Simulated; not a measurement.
# Molecular dynamics of GaH$_{3}$Cl$_{2}$ (part 4 of 5)

Continued. System: GaH$_{3}$Cl$_{2}$. Method: RKS PBE-D4/def2-SVP. It belongs to a series of runs on one base structure; here: dynamics from the highest image of the converged band.

Geometry of the input (Å):
```
Ga 0.1217  -0.2389  -0.0758
H  0.1113  0.2735  1.5463
Cl 2.1012  -0.0149  -0.9043
H  -1.2099  -0.1545  -0.8787
Cl 0.1012  -2.3178  1.3273
H  0.1074  -0.8594  1.7592
```

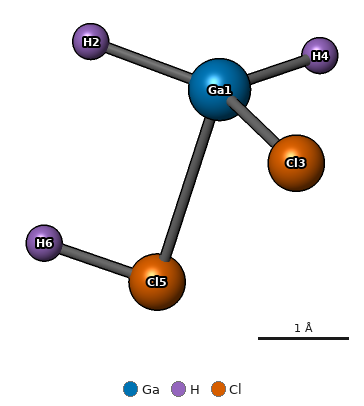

Figure 1. The geometry at step 108 of the log (ball-and-stick view, seen at a tilt; atoms are numbered from 1 in the order of the input).

Trajectory as extended XYZ, continued
```
6
Properties=species:S:1:pos:R:3:forces:R:3 step=74 time_fs=37.0 energy=-77440.31909 temperature=331.4
Ga    0.1069   -0.2266   -0.0618    0.4044   0.9657  -0.1077
H    -0.0746    0.5051    1.3307    0.0847   0.1461   0.1361
Cl    2.1070   -0.0443   -0.8998    0.1228  -0.0588   0.0079
H    -1.0164   -0.5202   -1.0234   -0.6869  -0.2130  -0.6426
Cl    0.1211   -2.2986    1.2988    0.0627  -1.4606  -0.0550
H     0.2189   -1.2195    1.9959    0.0123   0.6206   0.6612
6
Properties=species:S:1:pos:R:3:forces:R:3 step=76 time_fs=38.0 energy=-77440.33900 temperature=369.6
Ga    0.1058   -0.2241   -0.0622    0.4375   1.0333   0.0938
H    -0.0900    0.5319    1.3344    0.1115   0.0108  -0.0416
Cl    2.1084   -0.0454   -0.9007    0.1038  -0.0533   0.0359
H    -1.0016   -0.5317   -1.0345   -0.7242  -0.2248  -0.6578
Cl    0.1222   -2.3027    1.3001    0.0970  -1.0171   0.1800
H     0.2092   -1.2196    2.0194   -0.0255   0.2510   0.3897
6
Properties=species:S:1:pos:R:3:forces:R:3 step=78 time_fs=39.0 energy=-77440.35630 temperature=402.8
Ga    0.1047   -0.2215   -0.0626    0.3481   1.0547   0.1688
H    -0.1043    0.5587    1.3376    0.1345  -0.1170  -0.2025
Cl    2.1100   -0.0466   -0.9016    0.0838  -0.0476   0.0619
H    -0.9936   -0.5453   -1.0519   -0.6336  -0.1975  -0.5564
Cl    0.1233   -2.3072    1.3014    0.1270  -0.5144   0.4705
H     0.1992   -1.2173    2.0466   -0.0598  -0.1781   0.0576
6
Properties=species:S:1:pos:R:3:forces:R:3 step=80 time_fs=40.0 energy=-77440.36444 temperature=418.6
Ga    0.1037   -0.2188   -0.0630    0.1676   1.0318   0.1207
H    -0.1174    0.5844    1.3390    0.1514  -0.2270  -0.3338
Cl    2.1115   -0.0478   -0.9025    0.0633  -0.0429   0.0852
H    -0.9917   -0.5608   -1.0745   -0.4457  -0.1365  -0.3616
Cl    0.1244   -2.3117    1.3029    0.1427  -0.0752   0.7347
H     0.1887   -1.2167    2.0744   -0.0793  -0.5501  -0.2452
6
Properties=species:S:1:pos:R:3:forces:R:3 step=81 time_fs=40.5 energy=-77440.36518 temperature=420.1
Ga    0.1031   -0.2173   -0.0632    0.0586   1.0075   0.0598
H    -0.1234    0.5965    1.3386    0.1572  -0.2731  -0.3863
Cl    2.1123   -0.0484   -0.9029    0.0531  -0.0411   0.0958
H    -0.9925   -0.5691   -1.0872   -0.3309  -0.0975  -0.2426
Cl    0.1250   -2.3140    1.3037    0.1445   0.0978   0.8395
H     0.1831   -1.2181    2.0876   -0.0825  -0.6935  -0.3662
6
Properties=species:S:1:pos:R:3:forces:R:3 step=83 time_fs=41.5 energy=-77440.36363 temperature=417.4
Ga    0.1021   -0.2144   -0.0636   -0.1651   0.9419  -0.1106
H    -0.1342    0.6187    1.3348    0.1631  -0.3443  -0.4624
Cl    2.1138   -0.0496   -0.9037    0.0328  -0.0389   0.1146
H    -0.9961   -0.5862   -1.1141   -0.0912  -0.0125   0.0090
Cl    0.1262   -2.3185    1.3054    0.1373   0.3306   0.9755
H     0.1715   -1.2263    2.1111   -0.0769  -0.8768  -0.5260
6
Properties=species:S:1:pos:R:3:forces:R:3 step=85 time_fs=42.5 energy=-77440.36428 temperature=418.8
Ga    0.1011   -0.2113   -0.0640   -0.3634   0.8633  -0.3167
H    -0.1435    0.6376    1.3267    0.1615  -0.3852  -0.4977
Cl    2.1154   -0.0508   -0.9045    0.0132  -0.0384   0.1309
H    -1.0006   -0.6034   -1.1409    0.1286   0.0699   0.2458
Cl    0.1275   -2.3230    1.3075    0.1196   0.4025   0.9980
H     0.1591   -1.2428    2.1296   -0.0596  -0.9121  -0.5603
6
Properties=species:S:1:pos:R:3:forces:R:3 step=87 time_fs=43.5 energy=-77440.37187 temperature=433.4
Ga    0.1000   -0.2080   -0.0644   -0.5112   0.7765  -0.5338
H    -0.1512    0.6528    1.3138    0.1522  -0.3937  -0.4882
Cl    2.1169   -0.0520   -0.9053   -0.0056  -0.0395   0.1451
H    -1.0039   -0.6200   -1.1654    0.3040   0.1395   0.4418
Cl    0.1287   -2.3274    1.3098    0.0974   0.3079   0.8916
H     0.1461   -1.2679    2.1429   -0.0369  -0.7908  -0.4565
6
Properties=species:S:1:pos:R:3:forces:R:3 step=88 time_fs=44.0 energy=-77440.37803 temperature=445.2
Ga    0.0994   -0.2064   -0.0647   -0.5623   0.7297  -0.6421
H    -0.1545    0.6590    1.3055    0.1447  -0.3853  -0.4652
Cl    2.1177   -0.0526   -0.9056   -0.0147  -0.0403   0.1516
H    -1.0045   -0.6279   -1.1762    0.3715   0.1678   0.5201
Cl    0.1294   -2.3295    1.3110    0.0867   0.1983   0.7863
H     0.1395   -1.2834    2.1478   -0.0259  -0.6700  -0.3507
6
Properties=species:S:1:pos:R:3:forces:R:3 step=90 time_fs=45.0 energy=-77440.39109 temperature=470.2
Ga    0.0982   -0.2030   -0.0652   -0.6162   0.6264  -0.8536
H    -0.1602    0.6686    1.2859    0.1238  -0.3424  -0.3804
Cl    2.1193   -0.0539   -0.9063   -0.0323  -0.0422   0.1640
H    -1.0030   -0.6423   -1.1939    0.4639   0.2092   0.6338
Cl    0.1307   -2.3338    1.3136    0.0709  -0.1328   0.4734
H     0.1260   -1.3188    2.1555   -0.0102  -0.3181  -0.0372
6
Properties=species:S:1:pos:R:3:forces:R:3 step=92 time_fs=46.0 energy=-77440.39907 temperature=485.7
Ga    0.0969   -0.1996   -0.0659   -0.6062   0.5072  -1.0537
H    -0.1646    0.6751    1.2626    0.0951  -0.2642  -0.2430
Cl    2.1208   -0.0551   -0.9070   -0.0490  -0.0437   0.1758
H    -0.9971   -0.6547   -1.2055    0.5003   0.2294   0.6891
Cl    0.1320   -2.3381    1.3164    0.0682  -0.5556   0.0612
H     0.1125   -1.3571    2.1628   -0.0083   0.1269   0.3707
6
Properties=species:S:1:pos:R:3:forces:R:3 step=94 time_fs=47.0 energy=-77440.40156 temperature=490.8
Ga    0.0955   -0.1960   -0.0667   -0.5348   0.3724  -1.2337
H    -0.1681    0.6790    1.2370    0.0590  -0.1527  -0.0585
Cl    2.1224   -0.0564   -0.9076   -0.0648  -0.0443   0.1872
H    -0.9865   -0.6650   -1.2106    0.4821   0.2274   0.6855
Cl    0.1334   -2.3425    1.3192    0.0798  -0.9364  -0.3426
H     0.0989   -1.3943    2.1737   -0.0213   0.5335   0.7621
6
Properties=species:S:1:pos:R:3:forces:R:3 step=96 time_fs=48.0 energy=-77440.40829 temperature=504.1
Ga    0.0941   -0.1924   -0.0677   -0.4061   0.2312  -1.3776
H    -0.1711    0.6814    1.2108    0.0180  -0.0156   0.1578
Cl    2.1239   -0.0577   -0.9081   -0.0790  -0.0434   0.1984
H    -0.9712   -0.6730   -1.2091    0.4104   0.2016   0.6222
Cl    0.1347   -2.3472    1.3219    0.0957  -1.1043  -0.5753
H     0.0851   -1.4266    2.1918   -0.0390   0.7305   0.9746
6
Properties=species:S:1:pos:R:3:forces:R:3 step=97 time_fs=48.5 energy=-77440.41622 temperature=519.3
Ga    0.0933   -0.1906   -0.0683   -0.3220   0.1638  -1.4283
H    -0.1725    0.6825    1.1982   -0.0030   0.0578   0.2698
Cl    2.1246   -0.0583   -0.9084   -0.0855  -0.0424   0.2038
H    -0.9621   -0.6763   -1.2061    0.3548   0.1792   0.5680
Cl    0.1354   -2.3497    1.3232    0.0997  -1.0722  -0.5845
H     0.0780   -1.4401    2.2043   -0.0439   0.7137   0.9713
6
Properties=species:S:1:pos:R:3:forces:R:3 step=99 time_fs=49.5 energy=-77440.43862 temperature=562.2
Ga    0.0918   -0.1870   -0.0696   -0.1202   0.0519  -1.4677
H    -0.1754    0.6853    1.1752   -0.0419   0.1997   0.4797
Cl    2.1261   -0.0596   -0.9089   -0.0974  -0.0391   0.2144
H    -0.9414   -0.6817   -1.1962    0.2053   0.1144   0.4149
Cl    0.1368   -2.3548    1.3256    0.0898  -0.7903  -0.3758
H     0.0636   -1.4623    2.2359   -0.0355   0.4634   0.7346
6
Properties=species:S:1:pos:R:3:forces:R:3 step=101 time_fs=50.5 energy=-77440.45637 temperature=596.1
Ga    0.0903   -0.1834   -0.0710    0.1148  -0.0052  -1.3997
H    -0.1786    0.6899    1.1566   -0.0702   0.3114   0.6378
Cl    2.1276   -0.0609   -0.9093   -0.1080  -0.0345   0.2246
H    -0.9188   -0.6860   -1.1823    0.0103   0.0237   0.2080
Cl    0.1383   -2.3601    1.3280    0.0540  -0.3407   0.0438
H     0.0489   -1.4802    2.2745   -0.0008   0.0453   0.2855
6
Properties=species:S:1:pos:R:3:forces:R:3 step=103 time_fs=51.5 energy=-77440.45712 temperature=597.6
Ga    0.0888   -0.1798   -0.0727    0.3620   0.0149  -1.2092
H    -0.1825    0.6975    1.1442   -0.0809   0.3664   0.7098
Cl    2.1290   -0.0622   -0.9096   -0.1183  -0.0287   0.2344
H    -0.8961   -0.6901   -1.1665   -0.2151  -0.0875  -0.0358
Cl    0.1397   -2.3656    1.3304    0.0024   0.1044   0.5103
H     0.0342   -1.4977    2.3158    0.0500  -0.3695  -0.2095
6
Properties=species:S:1:pos:R:3:forces:R:3 step=104 time_fs=52.0 energy=-77440.45155 temperature=587.1
Ga    0.0880   -0.1779   -0.0736    0.4810   0.0559  -1.0717
H    -0.1848    0.7026    1.1405   -0.0785   0.3672   0.7073
Cl    2.1297   -0.0629   -0.9098   -0.1237  -0.0255   0.2392
H    -0.8854   -0.6924   -1.1585   -0.3309  -0.1469  -0.1621
Cl    0.1405   -2.3683    1.3316   -0.0244   0.2864   0.7167
H     0.0270   -1.5075    2.3360    0.0765  -0.5371  -0.4294
6
Properties=species:S:1:pos:R:3:forces:R:3 step=106 time_fs=53.0 energy=-77440.43692 temperature=559.3
Ga    0.0866   -0.1743   -0.0755    0.6874   0.1883  -0.7414
H    -0.1898    0.7154    1.1381   -0.0587   0.3144   0.6260
Cl    2.1311   -0.0642   -0.9100   -0.1357  -0.0188   0.2484
H    -0.8666   -0.6982   -1.1441   -0.5446  -0.2605  -0.3955
Cl    0.1419   -2.3736    1.3342   -0.0713   0.5345   1.0230
H     0.0131   -1.5313    2.3728    0.1228  -0.7579  -0.7605
6
Properties=species:S:1:pos:R:3:forces:R:3 step=108 time_fs=54.0 energy=-77440.43086 temperature=547.8
Ga    0.0852   -0.1706   -0.0775    0.8205   0.3548  -0.3977
H    -0.1954    0.7311    1.1416   -0.0234   0.2012   0.4619
Cl    2.1325   -0.0655   -0.9102   -0.1502  -0.0122   0.2568
H    -0.8530   -0.7064   -1.1334   -0.6980  -0.3453  -0.5612
Cl    0.1433   -2.3789    1.3371   -0.1003   0.6189   1.1532
H     0.0005   -1.5623    2.4025    0.1513  -0.8174  -0.9130
6
Properties=species:S:1:pos:R:3:forces:R:3 step=110 time_fs=55.0 energy=-77440.44258 temperature=570.4
Ga    0.0840   -0.1669   -0.0796    0.8520   0.5062  -0.1176
H    -0.2012    0.7488    1.1496    0.0191   0.0524   0.2502
Cl    2.1338   -0.0669   -0.9104   -0.1679  -0.0061   0.2642
H    -0.8461   -0.7179   -1.1280   -0.7539  -0.3761  -0.6165
Cl    0.1447   -2.3839    1.3403   -0.1032   0.5483   1.0876
H    -0.0107   -1.6009    2.4235    0.1538  -0.7246  -0.8678
6
Properties=species:S:1:pos:R:3:forces:R:3 step=112 time_fs=56.0 energy=-77440.46802 temperature=619.1
Ga    0.0829   -0.1631   -0.0817    0.7761   0.6016   0.0475
H    -0.2069    0.7669    1.1599    0.0608  -0.1039   0.0289
Cl    2.1350   -0.0682   -0.9104   -0.1886  -0.0010   0.2701
H    -0.8462   -0.7330   -1.1285   -0.6984  -0.3397  -0.5468
Cl    0.1461   -2.3888    1.3438   -0.0736   0.3415   0.8187
H    -0.0205   -1.6465    2.4364    0.1238  -0.4984  -0.6183
6
Properties=species:S:1:pos:R:3:forces:R:3 step=113 time_fs=56.5 energy=-77440.48125 temperature=644.4
Ga    0.0824   -0.1612   -0.0827    0.7037   0.6217   0.0826
H    -0.2095    0.7757    1.1653    0.0793  -0.1773  -0.0754
Cl    2.1356   -0.0689   -0.9104   -0.2000   0.0011   0.2725
H    -0.8489   -0.7418   -1.1307   -0.6331  -0.2973  -0.4704
Cl    0.1468   -2.3912    1.3457   -0.0456   0.1972   0.6115
H    -0.0249   -1.6712    2.4404    0.0956  -0.3454  -0.4208
6
Properties=species:S:1:pos:R:3:forces:R:3 step=115 time_fs=57.5 energy=-77440.49781 temperature=676.1
Ga    0.0814   -0.1573   -0.0848    0.5138   0.6074   0.0713
H    -0.2141    0.7919    1.1753    0.1092  -0.3038  -0.2571
Cl    2.1368   -0.0702   -0.9103   -0.2239   0.0044   0.2758
H    -0.8585   -0.7614   -1.1384   -0.4491  -0.1754  -0.2610
Cl    0.1481   -2.3960    1.3494    0.0340  -0.1349   0.0886
H    -0.0332   -1.7227    2.4460    0.0159   0.0022   0.0825
6
Properties=species:S:1:pos:R:3:forces:R:3 step=117 time_fs=58.5 energy=-77440.49491 temperature=670.9
Ga    0.0805   -0.1533   -0.0869    0.2999   0.5334  -0.0167
H    -0.2177    0.8052    1.1829    0.1284  -0.3942  -0.3921
Cl    2.1379   -0.0715   -0.9102   -0.2483   0.0067   0.2772
H    -0.8724   -0.7826   -1.1485   -0.2301  -0.0262  -0.0191
Cl    0.1495   -2.4009    1.3533    0.1277  -0.4430  -0.4636
H    -0.0412   -1.7742    2.4524   -0.0776   0.3234   0.6143
6
Properties=species:S:1:pos:R:3:forces:R:3 step=119 time_fs=59.5 energy=-77440.48138 temperature=645.3
Ga    0.0797   -0.1492   -0.0889    0.0996   0.4191  -0.1430
H    -0.2201    0.8147    1.1868    0.1363  -0.4431  -0.4739
Cl    2.1390   -0.0729   -0.9100   -0.2719   0.0080   0.2766
H    -0.8885   -0.8041   -1.1588   -0.0147   0.1244   0.2105
Cl    0.1509   -2.4058    1.3570    0.1983  -0.6132  -0.8377
H    -0.0501   -1.8227    2.4646   -0.1476   0.5049   0.9675
6
Properties=species:S:1:pos:R:3:forces:R:3 step=120 time_fs=60.0 energy=-77440.47618 temperature=635.4
Ga    0.0793   -0.1472   -0.0900    0.0128   0.3523  -0.2116
H    -0.2208    0.8179    1.1870    0.1362  -0.4514  -0.4941
Cl    2.1395   -0.0735   -0.9098   -0.2831   0.0085   0.2756
H    -0.8967   -0.8145   -1.1633    0.0830   0.1938   0.3108
Cl    0.1516   -2.4083    1.3587    0.2118  -0.6223  -0.8958
H    -0.0550   -1.8452    2.4740   -0.1607   0.5191   1.0151
6
Properties=species:S:1:pos:R:3:forces:R:3 step=122 time_fs=61.0 energy=-77440.47453 temperature=632.0
Ga    0.0784   -0.1430   -0.0921   -0.1245   0.2071  -0.3498
H    -0.2212    0.8210    1.1840    0.1278  -0.4356  -0.4927
Cl    2.1404   -0.0748   -0.9095   -0.3036   0.0091   0.2723
H    -0.9124   -0.8337   -1.1700    0.2481   0.3130   0.4718
Cl    0.1530   -2.4135    1.3621    0.1826  -0.4967  -0.7135
H    -0.0659   -1.8866    2.5000   -0.1305   0.4031   0.8120
6
Properties=species:S:1:pos:R:3:forces:R:3 step=124 time_fs=62.0 energy=-77440.47879 temperature=639.8
Ga    0.0776   -0.1389   -0.0942   -0.2084   0.0527  -0.4844
H    -0.2204    0.8201    1.1763    0.1094  -0.3773  -0.4361
Cl    2.1413   -0.0762   -0.9091   -0.3215   0.0095   0.2674
H    -0.9257   -0.8500   -1.1721    0.3671   0.3996   0.5746
Cl    0.1546   -2.4189    1.3652    0.0905  -0.2600  -0.2295
H    -0.0781   -1.9242    2.5335   -0.0372   0.1753   0.3079
6
Properties=species:S:1:pos:R:3:forces:R:3 step=126 time_fs=63.0 energy=-77440.47783 temperature=637.9
Ga    0.0767   -0.1347   -0.0965   -0.2370  -0.1048  -0.6141
H    -0.2186    0.8155    1.1645    0.0817  -0.2787  -0.3259
Cl    2.1421   -0.0775   -0.9086   -0.3367   0.0097   0.2614
H    -0.9355   -0.8624   -1.1688    0.4373   0.4503   0.6187
Cl    0.1561   -2.4243    1.3683   -0.0270  -0.0252   0.3472
H    -0.0906   -1.9601    2.5700    0.0816  -0.0512  -0.2873
6
Properties=species:S:1:pos:R:3:forces:R:3 step=127 time_fs=63.5 energy=-77440.47438 temperature=631.4
Ga    0.0762   -0.1326   -0.0976   -0.2307  -0.1828  -0.6765
H    -0.2173    0.8121    1.1573    0.0649  -0.2157  -0.2522
Cl    2.1424   -0.0782   -0.9084   -0.3434   0.0097   0.2581
H    -0.9389   -0.8671   -1.1649    0.4540   0.4614   0.6192
Cl    0.1569   -2.4270    1.3699   -0.0828   0.0668   0.6094
H    -0.0966   -1.9781    2.5875    0.1380  -0.1394  -0.5581
6
Properties=species:S:1:pos:R:3:forces:R:3 step=129 time_fs=64.5 energy=-77440.46571 temperature=614.9
Ga    0.0753   -0.1284   -0.0999   -0.1782  -0.3306  -0.7918
H    -0.2145    0.8040    1.1414    0.0266  -0.0673  -0.0738
Cl    2.1430   -0.0795   -0.9078   -0.3549   0.0097   0.2510
H    -0.9424   -0.8730   -1.1528    0.4500   0.4545   0.5785
Cl    0.1584   -2.4324    1.3732   -0.1715   0.1810   1.0072
H    -0.1076   -2.0153    2.6180    0.2279  -0.2473  -0.9712
6
Properties=species:S:1:pos:R:3:forces:R:3 step=131 time_fs=65.5 energy=-77440.46238 temperature=608.6
Ga    0.0744   -0.1243   -0.1024   -0.0744  -0.4543  -0.8812
H    -0.2113    0.7953    1.1247   -0.0141   0.0994   0.1312
Cl    2.1436   -0.0808   -0.9071   -0.3642   0.0098   0.2435
H    -0.9416   -0.8746   -1.1351    0.3949   0.4070   0.4831
Cl    0.1599   -2.4377    1.3767   -0.2168   0.2033   1.1916
H    -0.1163   -2.0548    2.6394    0.2746  -0.2653  -1.1682
6
Properties=species:S:1:pos:R:3:forces:R:3 step=133 time_fs=66.5 energy=-77440.46879 temperature=620.8
Ga    0.0734   -0.1203   -0.1050    0.0766  -0.5315  -0.9195
H    -0.2083    0.7876    1.1094   -0.0512   0.2638   0.3351
Cl    2.1440   -0.0821   -0.9064   -0.3717   0.0100   0.2359
H    -0.9371   -0.8724   -1.1129    0.2872   0.3176   0.3353
Cl    0.1613   -2.4430    1.3806   -0.2109   0.1481   1.1427
H    -0.1225   -2.0967    2.6497    0.2701  -0.2080  -1.1295
6
Properties=species:S:1:pos:R:3:forces:R:3 step=135 time_fs=67.5 energy=-77440.48046 temperature=643.0
Ga    0.0725   -0.1163   -0.1077    0.2660  -0.5371  -0.8762
H    -0.2058    0.7823    1.0972   -0.0773   0.3992   0.5018
Cl    2.1443   -0.0834   -0.9057   -0.3777   0.0105   0.2285
H    -0.9298   -0.8672   -1.0875    0.1283   0.1875   0.1406
Cl    0.1627   -2.4483    1.3848   -0.1495   0.0352   0.8567
H    -0.1262   -2.1407    2.6494    0.2103  -0.0953  -0.8514
6
Properties=species:S:1:pos:R:3:forces:R:3 step=136 time_fs=68.0 energy=-77440.48479 temperature=651.2
Ga    0.0720   -0.1143   -0.1091    0.3707  -0.5067  -0.8160
H    -0.2048    0.7810    1.0928   -0.0841   0.4474   0.5597
Cl    2.1445   -0.0841   -0.9052   -0.3803   0.0108   0.2248
H    -0.9256   -0.8638   -1.0741    0.0320   0.1093   0.0296
Cl    0.1633   -2.4509    1.3870   -0.0980  -0.0352   0.6291
H    -0.1272   -2.1631    2.6459    0.1596  -0.0255  -0.6272
6
Properties=species:S:1:pos:R:3:forces:R:3 step=138 time_fs=69.0 energy=-77440.48301 temperature=647.6
Ga    0.0711   -0.1105   -0.1120    0.5858  -0.3771  -0.6146
H    -0.2035    0.7818    1.0881   -0.0822   0.4922   0.6065
Cl    2.1446   -0.0854   -0.9044   -0.3847   0.0115   0.2175
H    -0.9173   -0.8564   -1.0475   -0.1821  -0.0639  -0.2056
Cl    0.1646   -2.4562    1.3915    0.0396  -0.1837   0.0421
H    -0.1283   -2.2079    2.6352    0.0235   0.1210  -0.0459
6
Properties=species:S:1:pos:R:3:forces:R:3 step=140 time_fs=70.0 energy=-77440.46464 temperature=612.4
Ga    0.0703   -0.1067   -0.1150    0.7817  -0.1725  -0.3246
H    -0.2029    0.7872    1.0892   -0.0600   0.4624   0.5535
Cl    2.1447   -0.0867   -0.9034   -0.3884   0.0123   0.2101
H    -0.9107   -0.8497   -1.0229   -0.3978  -0.2377  -0.4300
Cl    0.1660   -2.4615    1.3960    0.1965  -0.3080  -0.6019
H    -0.1291   -2.2515    2.6241   -0.1319   0.2434   0.5928
6
Properties=species:S:1:pos:R:3:forces:R:3 step=142 time_fs=71.0 energy=-77440.44124 temperature=567.8
Ga    0.0696   -0.1029   -0.1180    0.9191   0.0623   0.0019
H    -0.2028    0.7970    1.0955   -0.0227   0.3670   0.4122
Cl    2.1447   -0.0880   -0.9024   -0.3914   0.0128   0.2024
H    -0.9078   -0.8452   -1.0023   -0.5709  -0.3769  -0.6017
Cl    0.1673   -2.4669    1.4003    0.3183  -0.3697  -1.0780
H    -0.1312   -2.2928    2.6186   -0.2524   0.3045   1.0633
```

Time and hardware: the PBE-D4/def2-SVP dynamics run behind this (6 atoms in its input) needed 7.3 min of wall time on one thread of Arm Neoverse V1, with a peak memory of 0.12 GiB. Launch command: `dft run input.yaml --threads 1 --pin off --max-ram 2048MiB --backend cpu --events-out ev --progress --plain --runs-dir out`. The host was shared, and the program was a development build.
